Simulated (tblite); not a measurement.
**C$_{3}$H$_{8}$SSi: molecular dynamics (part 3 of 3)**

Continued. System: C$_{3}$H$_{8}$SSi, SMILES C=C(C)S[SiH3]. Method: GFN2-xTB Langevin dynamics, gas phase (tblite 0.8.0). 

Geometry of the input (Å):
```
C  -0.5294  0.7715  0.9795
C  -0.7207  -0.0083  -0.0728
C  -2.0601  -0.5172  -0.4986
S  0.5768  -0.5706  -1.1489
Si 2.4294  -0.0464  -0.1990
H  -1.3623  1.0765  1.5906
H  0.4385  1.1345  1.2774
H  -2.0964  -1.6002  -0.3860
H  -2.2277  -0.2902  -1.5498
H  -2.8498  -0.0684  0.0984
H  2.5615  1.4055  -0.1525
H  3.3976  -0.6568  -1.0926
H  2.4382  -0.6295  1.1366
```

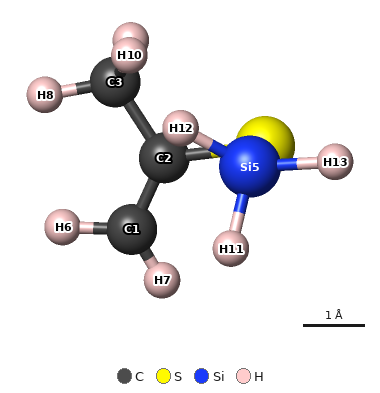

Figure 1. The geometry at step 35 of the log (ball-and-stick view, seen at a tilt; atoms are numbered from 1 in the order of the input).

## Trajectory as extended XYZ, continued
```
13
Properties=species:S:1:pos:R:3:forces:R:3 step=29 time_fs=725.0 energy=-420.02699 temperature=554.9
C    -1.1844   -0.9424    2.5379    1.6781  -0.8913   2.6037
C    -1.4925   -0.5958    1.3515   -0.3051   1.3217  -2.9746
C    -2.5973    0.3956    1.1072    0.1816  -3.0013  -1.3399
S    -0.4601   -1.3626    0.0404   -0.3829   0.8678  -0.4347
Si    0.3736    0.4693   -0.9467   -2.8790  -1.9715  -1.1545
H    -1.4346   -0.4378    3.4485   -0.5946  -0.2215   0.1438
H    -0.4200   -1.6779    2.5687    0.5647  -0.5320   0.7631
H    -3.0299    0.4315    2.0740   -1.0013   0.5974   0.3115
H    -3.2069   -0.1090    0.3124   -0.1247   0.7198   0.8496
H    -2.2336    1.2854    0.7189    0.4245   1.6975  -0.3923
H     1.3434    0.8481   -0.0868    2.2794   0.9947   1.6735
H    -0.8543    1.2015   -0.9927   -0.4025   0.7761   0.2102
H     0.5057    0.2384   -2.3606    0.5617  -0.3573  -0.2594
13
Properties=species:S:1:pos:R:3:forces:R:3 step=30 time_fs=750.0 energy=-419.66112 temperature=416.3
C    -1.0726   -0.9593    2.6064    2.4911  -0.9162  -2.0350
C    -1.3182   -0.5242    1.3554   -0.6247  -1.4145   1.6291
C    -2.4956    0.3709    1.1449    1.1451   0.5307  -0.9619
S    -0.5646   -1.3568   -0.0528   -0.5663  -0.1012   1.0356
Si    0.2352    0.3067   -0.9745    2.5059   2.1193   0.2022
H    -1.8028   -0.7865    3.3517    0.2977   0.2066   0.8374
H    -0.0703   -1.5264    2.7236   -2.1182   0.6983   0.4010
H    -2.9147    0.5708    2.2229    0.2079  -0.0283  -2.6645
H    -3.1126   -0.1157    0.3130    0.1069   0.9714   1.5918
H    -1.9341    1.2689    0.6418   -1.7746  -0.8099   1.1559
H     1.6083    0.8514   -0.3852   -1.2291  -0.5578   0.0025
H    -0.5073    1.5691   -0.9508   -0.2607  -0.4012  -0.2173
H     0.8317   -0.2442   -2.1360   -0.1810  -0.2972  -0.9769
13
Properties=species:S:1:pos:R:3:forces:R:3 step=31 time_fs=775.0 energy=-419.87432 temperature=549.1
C    -0.8196   -1.0281    2.6698   -1.9441   2.6145  -0.0266
C    -1.3168   -0.6938    1.4672   -1.4009   1.6918   0.8174
C    -2.4614    0.3833    1.1229    3.5171   0.6181   2.4378
S    -0.7581   -1.3542   -0.0368    0.6850  -1.0712  -1.1426
Si    0.2904    0.2581   -1.0816   -1.2191   0.6340  -0.1063
H    -1.1345   -0.3040    3.5355    0.5584  -1.9582  -1.3368
H    -0.2257   -1.8897    2.7916    0.6719  -0.1949   0.3287
H    -3.1818    0.4961    1.9850    0.8902   0.0304  -1.2048
H    -2.8583    0.0283    0.2197   -0.9007  -0.0353  -0.8042
H    -1.8002    1.3554    0.9256   -1.8550  -1.6106   0.4962
H     1.4240    0.5595   -0.1533   -0.3086  -0.1506  -0.7429
H    -0.7072    1.4200   -1.0361    0.7967  -0.5528   0.0194
H     0.1771   -0.0988   -2.5672    0.5091  -0.0151   1.2646
13
Properties=species:S:1:pos:R:3:forces:R:3 step=32 time_fs=800.0 energy=-420.08963 temperature=917.5
C    -0.8036   -1.0401    2.6280   -0.4652  -0.0594   2.0639
C    -1.3735   -0.6836    1.5386   -1.5229   1.3004  -3.3914
C    -2.4196    0.4061    1.3727    2.8297   0.2429   1.5125
S    -0.8809   -1.4317   -0.1249    0.3611   1.3049   1.0099
Si    0.2835    0.1733   -1.0614   -0.2950  -3.0580  -1.6919
H    -1.2461   -0.8765    3.6152    0.5643   0.2755  -0.4428
H     0.0782   -1.5431    2.4883    1.6821  -1.6370   0.5223
H    -3.0006    0.4173    2.2690   -0.4568   0.3424   0.4647
H    -2.9873    0.1664    0.5502   -1.2617   0.1130  -1.7832
H    -1.7880    1.3663    1.2952   -1.3279  -1.1539  -0.1360
H     1.6377    0.1371   -0.7005    1.2299   0.1311   0.8837
H    -0.2930    1.4323   -1.0248   -0.8545   1.4613   0.1062
H     0.4498   -0.5312   -2.4337   -0.4831   0.7369   0.8819
13
Properties=species:S:1:pos:R:3:forces:R:3 step=33 time_fs=825.0 energy=-419.74846 temperature=807.1
C    -0.7572   -1.1362    2.5096    0.6624  -4.6122  -4.3556
C    -1.4004   -0.6507    1.4592    1.4464  -0.4005  -0.6911
C    -2.3765    0.4436    1.6050   -0.9636  -1.0288  -0.3089
S    -0.9457   -1.3880   -0.1205   -1.3212  -0.8224   0.1013
Si    0.3014   -0.0170   -1.0856    1.5451   2.0763   3.0103
H    -0.7454   -0.6515    3.3518   -0.1273   1.9056   4.5510
H    -0.2917   -2.2043    2.4068   -0.3185   2.3724   0.3070
H    -2.5379    0.3238    2.6531   -0.5775   0.9643   0.9242
H    -3.3363    0.0590    1.1425    1.0276   1.0929  -0.0274
H    -2.0266    1.4412    1.3504   -0.3908  -0.2356  -0.3432
H     1.6713   -0.0310   -0.2328   -1.1884  -0.1544  -1.1395
H    -0.1739    1.3672   -0.6582    0.1341  -0.7986  -0.5798
H     0.2238   -0.3979   -2.4168    0.0719  -0.3591  -1.4480
13
Properties=species:S:1:pos:R:3:forces:R:3 step=34 time_fs=850.0 energy=-420.29023 temperature=926.1
C    -0.5455   -1.2590    2.4600   -0.5705   0.7221  -0.4073
C    -1.3078   -0.6045    1.5664    0.4073  -1.2545  -0.0182
C    -2.3620    0.4804    1.8246    0.5004  -2.8731   1.9485
S    -1.1231   -1.4190   -0.1053   -0.5644   1.2167   0.5822
Si    0.2657   -0.0911   -1.0446   -0.8809   1.4221  -0.4029
H    -0.8458   -1.1550    3.4992    0.7969   0.0763  -0.0322
H     0.3271   -1.8707    2.1449   -1.1928   0.3250   0.5255
H    -2.3342    0.7440    2.9213   -0.0944  -0.4038  -1.0096
H    -3.3544    0.0958    1.5675    0.2929   0.3562  -0.1021
H    -2.0533    1.3080    1.3021    0.2160   1.8581  -1.3899
H     1.4935   -0.4559   -0.4013    0.5804  -0.0614  -0.0634
H     0.0210    1.4382   -0.7156    0.0992  -1.4605  -0.2611
H    -0.0549   -0.3202   -2.4824    0.4100   0.0767   0.6306
13
Properties=species:S:1:pos:R:3:forces:R:3 step=35 time_fs=875.0 energy=-420.10015 temperature=782.1
C    -0.4494   -1.3044    2.4827   -1.7614   4.0494   1.6732
C    -1.2882   -0.8034    1.5924    0.0910   0.1451   0.8677
C    -2.1514    0.3652    1.9027    1.6949   2.2883   0.0619
S    -1.3594   -1.3533   -0.0709   -0.0135  -0.4631  -0.8229
Si    0.2143   -0.1469   -0.9525   -0.2615  -3.3624  -1.4868
H    -0.3593   -0.6571    3.4171   -0.0694  -1.4146  -0.9381
H     0.0118   -2.1796    2.4227    2.0732  -2.9552  -0.3718
H    -1.8101    0.9333    2.8693   -0.7217  -1.1888  -1.5554
H    -3.1986    0.1293    1.9485   -0.1920  -0.0564  -0.0462
H    -1.9230    1.0657    1.0436   -0.8509  -0.2419   0.8939
H     1.5072   -0.5261   -0.5149    1.0247  -0.5245   0.5334
H     0.0889    1.0738   -0.3995   -0.6304   3.2384   0.9329
H     0.2246   -0.6546   -2.3365   -0.3831   0.4857   0.2581
13
Properties=species:S:1:pos:R:3:forces:R:3 step=36 time_fs=900.0 energy=-420.00094 temperature=617.7
C    -0.3478   -1.3275    2.5429    1.1568  -1.9701  -2.9520
C    -1.1786   -0.8464    1.6183   -0.6578   0.7449   0.0503
C    -2.0422    0.3257    1.9179   -2.4897   1.4819  -0.2183
S    -1.5843   -1.4223   -0.0576    1.7674   0.2891   0.2568
Si    0.1554   -0.2851   -0.8320   -0.6280   1.0378   1.0154
H    -0.4175   -1.0825    3.5684    0.3756   0.3392   0.3769
H     0.4297   -2.1076    2.1341   -1.6023   1.1739   1.3791
H    -1.6096    0.9729    2.6638    0.2568   0.0081   0.4302
H    -3.0562   -0.0110    2.3320    1.1872   0.3093  -0.5759
H    -2.3300    1.0884    1.0556    0.7919  -1.9899   1.1757
H     1.4335   -0.8016   -0.1777   -0.9719   0.3439  -0.6341
H    -0.1904    1.2057   -0.4223    0.5409  -1.3177  -0.0553
H    -0.1442   -0.1526   -2.2410    0.2730  -0.4502  -0.2489
13
Properties=species:S:1:pos:R:3:forces:R:3 step=37 time_fs=925.0 energy=-420.13839 temperature=698.0
C    -0.2909   -1.3800    2.3398   -0.0804  -1.6762  -1.0816
C    -1.2763   -0.9020    1.5845    0.1143   0.1708   0.0756
C    -2.0805    0.2924    1.9880   -3.8093  -1.1523  -2.3418
S    -1.5696   -1.5590   -0.0535   -1.0059  -0.1831   0.6926
Si   -0.0345   -0.3285   -0.7719    2.2438  -0.6540   0.7843
H     0.0111   -0.8603    3.2120    0.1288  -0.0193   0.6498
H     0.1781   -2.3922    2.0957   -0.4919   1.7936   0.3325
H    -1.5541    0.9452    2.5182    2.4989   2.6019   2.2145
H    -2.9308   -0.0028    2.6421    0.4355  -0.2878  -0.2885
H    -2.6421    0.9320    1.1887    1.2470  -1.4723   0.6278
H     1.1913   -1.2255   -0.4064   -0.7439   0.9016  -0.2380
H     0.2129    0.9712   -0.1109   -0.4045  -0.3518  -0.3555
H    -0.2361   -0.5630   -2.1479   -0.1323   0.3289  -1.0717
13
Properties=species:S:1:pos:R:3:forces:R:3 step=38 time_fs=950.0 energy=-420.05520 temperature=633.7
C    -0.2428   -1.4913    2.1751   -0.5877   1.1952   3.4067
C    -1.3213   -0.9732    1.6138    0.3999  -0.3867  -0.1135
C    -2.1423    0.1690    2.0354   -0.4823   1.9862  -0.4729
S    -1.6506   -1.6602   -0.0251    0.6249   0.7094  -0.4540
Si   -0.0135   -0.4197   -0.8430   -2.7423   0.3940  -0.8765
H    -0.0007   -1.3048    3.3077   -0.2557  -0.0625  -2.2816
H     0.3240   -2.2079    1.6853    0.7625  -1.1294  -0.4300
H    -1.5921    1.0541    2.4456   -0.0221  -1.1769   0.2436
H    -3.0638    0.0395    2.5724    0.0950  -0.8852   1.1251
H    -2.6116    0.6239    1.1702    0.2284   0.0027  -1.0274
H     1.2824   -0.8661   -0.6375    1.4512  -0.7784   0.1329
H    -0.2681    0.8131   -0.1871    0.1487   0.8405   0.8823
H    -0.5670    0.0637   -2.1258    0.3796  -0.7089  -0.1346
13
Properties=species:S:1:pos:R:3:forces:R:3 step=39 time_fs=975.0 energy=-420.22977 temperature=679.6
C    -0.2682   -1.5483    2.2953    1.3055   0.1988   0.3056
C    -1.2867   -1.0916    1.6011   -0.3843   0.6498  -0.4641
C    -2.1141    0.0641    2.0545    0.8242   1.0013   0.7707
S    -1.6806   -1.6618   -0.1058    0.2041   0.2766   0.6686
Si   -0.0923   -0.4294   -0.9028    1.1286  -0.2319  -0.2104
H     0.1341   -1.0166    3.1766   -0.7644  -0.4531  -0.3538
H     0.4075   -2.3287    1.9633   -0.4265  -0.0120  -0.1003
H    -1.5920    0.8933    2.5890    0.2547  -0.9532  -0.1532
H    -2.9462   -0.1757    2.6431   -0.8277  -1.2740   1.7168
H    -2.6785    0.5742    1.3436   -0.2484   0.7239  -2.4326
H     1.1092   -1.4061   -0.8908   -0.7690   0.8722   0.2495
H    -0.0628    0.7354    0.0780    0.1303  -0.7204  -0.8692
H    -0.1301   -0.0799   -2.3665   -0.4272  -0.0781   0.8724
13
Properties=species:S:1:pos:R:3:forces:R:3 step=40 time_fs=1000.0 energy=-420.22351 temperature=527.1
C    -0.3065   -1.6592    2.3672   -0.7217  -1.8150  -3.7288
C    -1.2593   -1.1459    1.5573    0.8355  -0.1126   1.6455
C    -2.0407   -0.0528    2.1873   -1.9100   1.2766   0.2598
S    -1.6982   -1.6033   -0.0898   -0.1772  -0.5177   0.6122
Si   -0.1859   -0.4219   -0.9392    1.2778  -0.2144  -0.6607
H    -0.2213   -1.4452    3.3476    0.1150   1.2679   2.6796
H     0.2985   -2.5463    2.1447   -0.3177   0.4520  -0.5492
H    -1.4122    0.4504    2.9040    0.0625   0.1307   0.3523
H    -2.9456   -0.4210    2.7043    0.5396  -0.5046   0.1949
H    -2.5624    0.7580    1.6201    1.0642  -0.6949  -0.6201
H     1.2052   -1.1093   -0.7671   -1.2138   0.3333  -0.4248
H     0.0673    0.7795   -0.1705   -0.2810   0.3004   0.0185
H    -0.9271   -0.2536   -2.2141    0.7269   0.0984   0.2207
```

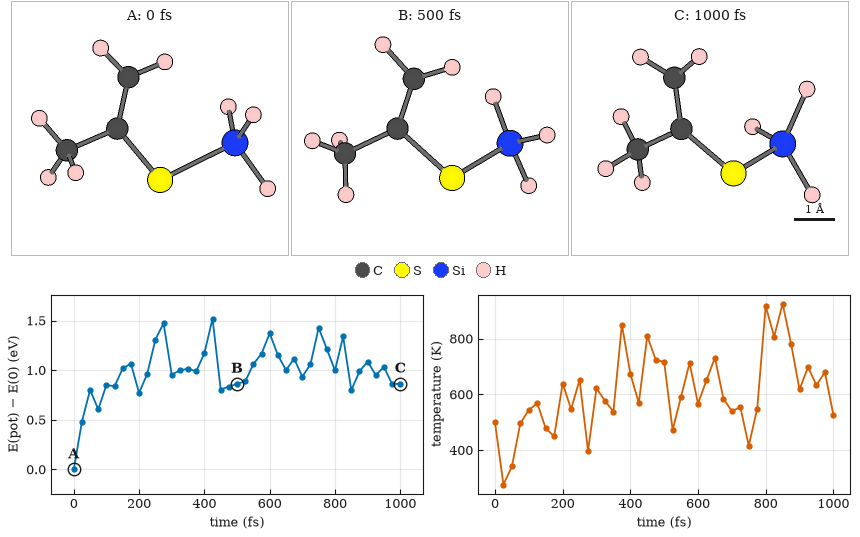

Figure 2. Frames of the molecular dynamics (ball-and-stick, seen at a tilt) above the curves, on which the letters mark them. The trajectory kept here has 41 frames over 1000 fs. The temperature starts at 500 K, ranges from 277 to 926 K and averages 651 K over the second half. The potential energy ends 0.864 eV above its first value. After an unweighted best fit of the last frame on the first, the root-mean-square displacement is 1.51 Å, and H10 has moved furthest (2.48 Å).

## Summary

| quantity | value |
| --- | --- |
| outcome | finished |
| mean temperature over the second half | 651 K |
| trajectory | 41 frames kept, 1000 fs |
| hardware | 1 CPU thread, shared host |
| wall time | 34 s |
| peak memory | 0.19 GiB |
